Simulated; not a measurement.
# Wannier-function calculation of YScAs₂

The run: Wannier-function calculation of YScAs₂ (R-3m, 4 atoms in the cell). Method and program: maximally localised Wannier functions of PBE bands, plane waves, PAW, no spin polarisation.

The structure was built on a prototype by a generator; it need not be a known phase. The geometry comes from this level: r2SCAN. It belongs to a series of runs on one base structure; here: anion p.

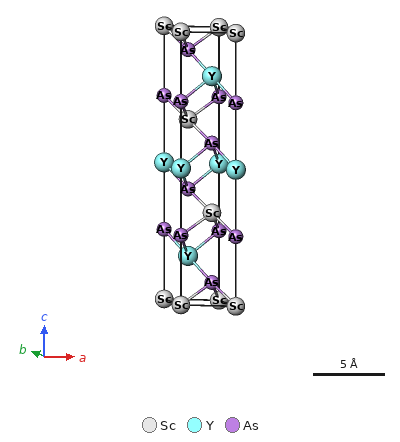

Figure 1. The structure as given in the input (ball-and-stick view of the cell 3 times as large as that of the calculation, set on its symmetry axes, seen slightly off an axis). An atom can appear more than once, as a periodic image. Near neighbours in the periodic cell (some may lie outside the picture): Sc has 6 As at 2.77 Å; Y has 6 As at 2.88 Å; As has 3 Sc at 2.77 Å and 3 Y at 2.88 Å.

### The input
```yaml
crystal:
  lattice:
    - [2.0004088394, 1.1549365819, 6.5150607691]
    - [-2.0004088394, 1.1549365819, 6.5150607691]
    - [0.0, -2.3098731639, 6.5150607691]
  atoms:
    - { symbol: Sc, position: [1.0, 0.0, 0.0] }
    - { symbol: "Y", position: [0.5, 0.5, 0.5] }
    - { symbol: As, position: [0.2550272552, 0.2550272552, 0.2550272552] }
    - { symbol: As, position: [0.7449727448, 0.7449727448, 0.7449727448] }
kpoints:
  mp_grid: { grid: [6, 6, 6] }
  band_path:
    path:
      - [[0.0, 0.0, 0.0], [0.5, 0.5, 0.5], [0.8123831381122, 0.1876168618878, 0.5]]
      - [[0.5, -0.1876168618878, 0.1876168618878], [0.5, -3.492076054145e-17, 1.930857682062e-17], [0.0, 0.0, 0.0], [0.3438084309439, -0.3438084309439, -4.316562697185e-18]]
      - [[0.6561915690561, -1.086287613015e-16, 0.3438084309439], [0.5, -1.175550353158e-16, 0.5], [0.0, 0.0, 0.0]]
    npoints: 10
hamiltonian:
  xc: pbe
scf:
  occupations: { method: fermi_dirac, width: 0.02 }
  n_extra_bands: 6
output:
  forces: false
  stress: false
  eigenvalues: true
  wannier:
    kmesh: [6, 6, 6]
    projections: [{ species: As, l: p, shell: 4 }]
    minimise: true
    write_hr: true
    conv_tol: 1.0e-08
    max_iter: 3000
```

### File wannier.win
```
! dft wannier90 interface
! projections by site (counted from 0) and shell: 2 4P, 3 4P
! states of the run's bands (counted from 1): 21-26
! their least projectability: 0.7161
num_bands = 6
num_wann  = 6
num_iter  = 2000
conv_tol = 1e-8
conv_window = 5
guiding_centres = true
write_hr = true

begin unit_cell_cart
Ang
        2.000408839414234       1.1549365819084487        6.515060769102955
       -2.000408839414234       1.1549365819084487        6.515060769102955
                      0.0       -2.309873163866897        6.515060769094091
end unit_cell_cart

begin atoms_frac
Sc                       1.0                      0.0                      0.0
Y                        0.5                      0.5                      0.5
As              0.2550272552             0.2550272552             0.2550272552
As              0.7449727448             0.7449727448             0.7449727448
end atoms_frac

mp_grid = 6 6 6
```

Run as:
```bash
dft run input.yaml --threads 4 --pin off --max-ram 3686MiB --backend cpu --events-out ev --progress --plain --runs-dir out
```

### Log
```
basis.fft_grid_basis auto: the FFT boxes are laid along the combinations [[1, 0, -1], [0, 1, -1], [0, 0, 1]] of the cell's own vectors, 4.001, 4.001 and 6.912 Å long. The dense box has 27×27×48 points. Along the cell's own vectors, as sized, it would have 48×48×48, 3.16 times as many. Of the 12 symmetry operations that the crystal satisfies within crystal.symmetry.tolerance (time reversal apart; of a slab, those that keep its plane) the dense box along the cell's own vectors carries 12, and the one as laid loses 8 of those. basis.fft_grid_basis: typed keeps the cell's own vectors: state it where this run's energies or levels are differenced outside the engine with another run's, or held beside a run that keeps those vectors.
scf.n_extra_bands = 6 over 26 filled bands (N_el = 52.0): the run solves 32 bands
Engine: dft, aarch64-unknown-linux-gnu
Pseudopotentials: kind: paw
Pseudopotential: Sc, paw, valence charge 11, recommended cutoff 420 eV (normal), Sc.paw
Pseudopotential: Y, paw, valence charge 11, recommended cutoff 420 eV (normal), Y.paw
Pseudopotential: As, paw, valence charge 15, recommended cutoff 420 eV (normal), As.paw
Functional definition: PBE
  parameter kappa = 0.804
  parameter beta = 0.06672455060314922
  exchange = pbe_x(kappa = kappa, mu = beta*pi^2/3)
  correlation = pbe_c(beta = beta)
Crystal: 4 atoms, lattice volume = 90.312 Å³
Basis set: ecut = 420 eV, 1779 PW (Γ), FFT grids on a1−a3, a2−a3, a3
Bands: 32, of which v1, the nominal top of the filled ones, is band 26 counted from 1 (25 counted from 0)
Symmetry: 12 space group operations
Space group: R-3m (ITA 166), of the structure as read, at distance tolerance 4.5e-5 Å
k-points: 32 of 216
Non-local potential: Sc, projectors of the file, l = 0: 3, l = 1: 2, l = 2: 3, l = 3: 1
Non-local potential: Y, projectors of the file, l = 0: 3, l = 1: 2, l = 2: 2, l = 3: 1
Non-local potential: As, projectors of the file, l = 0: 2, l = 1: 2, l = 2: 3, l = 3: 1
PAW form: soft (Blöchl's): semilocal exchange-correlation on the pseudo side does not see the compensation charge
PAW one-centre angular grid: Sc, 590 points (default); XC on 64 Gauss nodes
PAW one-centre angular grid: Y, 590 points (default); XC on 64 Gauss nodes
PAW one-centre angular grid: As, 590 points (default); XC on 64 Gauss nodes
Initial density: superposition of atomic densities (neutral atoms: chi_scale 0, normalization atom), corrected by the library's trained network
Initial wavefunctions: pseudopotential atomic-orbital guess
Functional: x = pbe(κ = 0.804, μ = 0.2195149727645171), c = pbe(β = 0.06672455060314922)
SCF iter   1: F=—  HF=-15702.592966 eV  |F-HF|=—  |Δ(HF+E_count)|=         —  Δρ=9.68e-4  dr2=2.95e-3  ethr=1.77e-3  ⟨swp⟩=6.2  Hψ=3791  notcnv=0
preconditioner: auto → Resta (q_TF=auto, 2.488 Å⁻¹)  ε∞=6.7  [insulator: Δε(μ)=0.169 eV  Ē_g=6.575 eV  σ=0.020 eV  W_gap=0.60  n_scr=28 (ndim 8)  ℏωp=15.6 eV  f_vac=0.000  D(μ)=0.67/eV (n_scr^D=2)  ε∞_Penn≈6.7]
SCF iter   2: F=—  HF=-15702.593266 eV  |F-HF|=—  |Δ(HF+E_count)|=   3.00e-4  Δρ=4.70e-4  dr2=4.68e-4  ethr=5.68e-6  ⟨swp⟩=2.0  Hψ=1592  notcnv=0  defer=17
SCF iter   3: F=—  HF=-15702.593264 eV  |F-HF|=—  |Δ(HF+E_count)|=   2.05e-6  Δρ=1.39e-4  dr2=2.01e-5  ethr=9.01e-7  ⟨swp⟩=2.0  Hψ=1161  notcnv=0  defer=17
SCF iter   4: F=—  HF=-15702.593266 eV  |F-HF|=—  |Δ(HF+E_count)|=   2.07e-6  Δρ=5.27e-5  dr2=2.00e-6  ethr=3.86e-8  ⟨swp⟩=2.0  Hψ=1744  notcnv=0  defer=17
SCF iter   5: F=—  HF=-15702.593267 eV  |F-HF|=—  |Δ(HF+E_count)|=   5.32e-7  Δρ=1.46e-5  dr2=2.12e-7  ethr=3.84e-9  ⟨swp⟩=2.0  Hψ=1744  notcnv=0  defer=17
SCF iter   6: F=-15702.593267 eV  HF=-15702.593267 eV  |F-HF|=4.14e-9  |Δ(HF+E_count)|=   7.18e-8  Δρ=2.66e-6  dr2=5.95e-9  ethr=1.92e-10  ⟨swp⟩=5.8  Hψ=2679  notcnv=0
SCF 1 converged in 6 iterations: F = -15702.593267 eV  dr2 = 5.95e-9
  greatest PAW one-centre occupation: 0.999 electrons in one spin orbital (limit 2), on the As atom at site 3 (counted from 0), in its partial waves of l = 2
NSCF: frozen V_eff on 73 k-points
NSCF: frozen V_eff on 35 k-points
the Wannier pass solved 35 of the 216 points of its mesh, and has the states at the others by symmetry: states obtained by the crystal's operations at points that were solved too leave a residual of 3.37e-13 eV (read by the count's bands and the next), within 8.33e-6 eV
SCF converged after 6 iterations
Free energy (F): -15702.593267 eV
Harris-Foulkes:  -15702.593267 eV  (|F-HF|=4.14e-9)
Internal energy: -15702.592454 eV  (E = F + TS)
E sigma→0 (E₀):  -15702.592860 eV
Entropy (-TS):   -0.000813 eV (-0.203 meV/atom)
Fermi energy:    10.613571 eV
--- Per-component energies (eV) ---
  E_band       = -687.562337
  E_kinetic    = 775.961302
  E_local      = -4803.980746  (includes V_loc(G=0)·N_el)
  E_nonlocal   = -1210.625737
  E_hartree    = 2373.632823
  E_xc         = -439.593910
  E_vxc        = -491.497509  (∫ρ·V_xc dr)
  E_paw        = -7450.856027  (= ΣΔE_a)
  E_vpaw       = 295.314523  (= ΣTr[D̂ρ^β])
  E_aug_tail   = 0.000028  (compensation charges beyond the density's cutoff)
  E_ewald      = -4947.130187
  E_smearing   = -0.000813  (= −TS)
  E_closure    = 0.000000  (closes the sum)
  Σ components = -15702.593267   (vs F -15702.593267, Δ=0.00e0)
--- Band table (eV; the first three rows and the last of 32) ---
  k-point 0: bands = ["-38.9351", "-31.6464", "-23.7900", "-23.7900", "-23.7885", "-23.7885", "-23.7743", "-23.7741", "-23.7732", "-23.7732", "-23.7720", "-23.7720", "-17.5600", "-17.5353", "-17.5353", "-11.7306", "-11.5934", "-11.5934", "-0.5306", "1.0291", "6.2086", "8.7558", "8.7558", "11.3832", "11.3832", "11.4448", "11.8718", "11.8718", "11.9020", "12.4537", "12.4537", "13.8750"]
  k-point 1: bands = ["-38.9344", "-31.6436", "-23.7899", "-23.7894", "-23.7887", "-23.7885", "-23.7741", "-23.7739", "-23.7731", "-23.7729", "-23.7721", "-23.7719", "-17.5571", "-17.5478", "-17.5380", "-11.7186", "-11.6432", "-11.6040", "-0.2572", "0.9869", "6.6053", "8.4943", "8.8420", "9.3806", "10.3192", "10.4287", "11.8269", "12.4860", "12.7121", "13.1109", "13.3402", "13.8437"]
  k-point 2: bands = ["-38.9330", "-31.6379", "-23.7896", "-23.7895", "-23.7883", "-23.7878", "-23.7740", "-23.7736", "-23.7729", "-23.7723", "-23.7722", "-23.7715", "-17.5731", "-17.5510", "-17.5435", "-11.7416", "-11.6934", "-11.6251", "0.3507", "0.9526", "7.3103", "7.6287", "7.9897", "8.9953", "9.2502", "9.6495", "11.8032", "12.6759", "12.9793", "13.3803", "13.7454", "13.9943"]
  k-point 31: bands = ["-38.9351", "-31.6464", "-23.7896", "-23.7896", "-23.7889", "-23.7889", "-23.7743", "-23.7741", "-23.7729", "-23.7729", "-23.7723", "-23.7723", "-17.5596", "-17.5353", "-17.5353", "-11.7332", "-11.5934", "-11.5934", "0.0471", "0.2238", "8.1288", "8.2585", "9.4450", "9.4450", "9.6663", "9.6663", "12.3417", "12.3417", "12.5245", "12.8764", "13.1202", "13.1202"]
Wannier search: line search 1 of at most 3000: gauge-dependent spread (as the search counts it) 1.1978933 Å², largest recent change 1.7e-2 Å² and fall left 6.0e-5 Å² against conv_tol 1.0e-8 Å², 0 stops escaped
```

### File wannier.spreads.toml
```
omega_i_ang2 = 22.20771414080434
omega_d_ang2 = 0.0014078920038373007
omega_od_ang2 = 1.166941533816689
omega_total_ang2 = 23.376063566624868
least_projectability = 0.7160842708451107
b_vectors_match_mmn = true
n_iter = 33
converged = true
rejected_fitted_steps = 0

[[wannier]]
r = [0.00000009652183465601467, -0.0394260151501098, 4.967355149279571]
spread = 3.896006873929732

[[wannier]]
r = [-0.00000004117486065403167, 0.039425811015248176, 14.577827698922516]
spread = 3.8960101003475245

[[wannier]]
r = [-0.03414368143368272, -0.019713004349939854, 14.577827741158481]
spread = 3.8960104530584374

[[wannier]]
r = [0.03414372504290799, -0.019712809585432325, 14.577827883665142]
spread = 3.896011247412588

[[wannier]]
r = [-0.034143583467897407, 0.019712934416626585, 4.967354248665193]
spread = 3.896012265396024

[[wannier]]
r = [0.03414347968245665, 0.01971304133927004, 4.967354194248368]
spread = 3.896012626478395

[[curvature_check]]
after_line_search = 11
omega_tilde_before_ang2 = 1.1917372637860315
krylov_steps = 33
lowest_ritz_value_ang2 = -0.0396240206079451
residual_ang2 = 7.047275203838382e-18
settled = true
first_negative_step = 4
curvature_along_ang2 = -0.0394795695465119
angle_rad = 0.513633020964769
omega_tilde_after_ang2 = 1.186353017150961
outcome = "escaped"

[[curvature_check]]
after_line_search = 33
omega_tilde_before_ang2 = 1.1683494258205265
krylov_steps = 38
lowest_ritz_value_ang2 = 0.052351466943822395
residual_ang2 = 9.247335729155455e-11
settled = true
outcome = "no-negative-curvature"
```

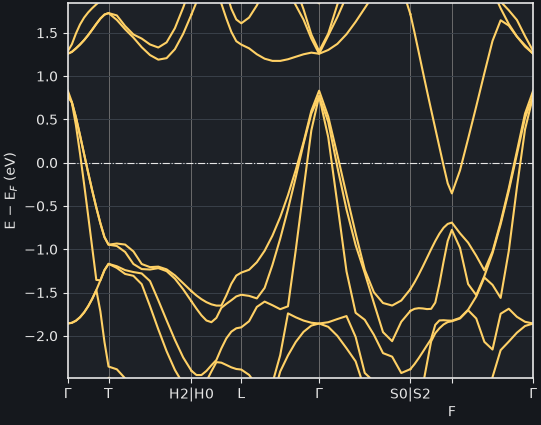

Figure 2. Band structure along Γ–T–H2|H0–L–Γ–S0|S2–F–Γ, with energies from the Fermi level. Bands cross the Fermi level: a metal at this level of theory.

### Summary

```json
{"quantity": "outcome", "value": "converged"}
{"quantity": "space group (tolerance 0.01 Å)", "value": "R-3m (166)"}
{"quantity": "electrons treated", "value": "52"}
{"quantity": "free energy", "value": "−15702.5933 eV"}
{"quantity": "total spread of the Wannier functions", "value": "23.376 Å²"}
{"quantity": "Fermi energy", "value": "10.614 eV"}
{"quantity": "band gap", "value": "none (metallic)"}
{"quantity": "hardware", "value": "4 threads of Arm Neoverse V1, 24 GiB of memory available, shared host"}
{"quantity": "wall time", "value": "5.3 s (CPU time 20 s)"}
{"quantity": "peak memory", "value": "0.52 GiB"}
```
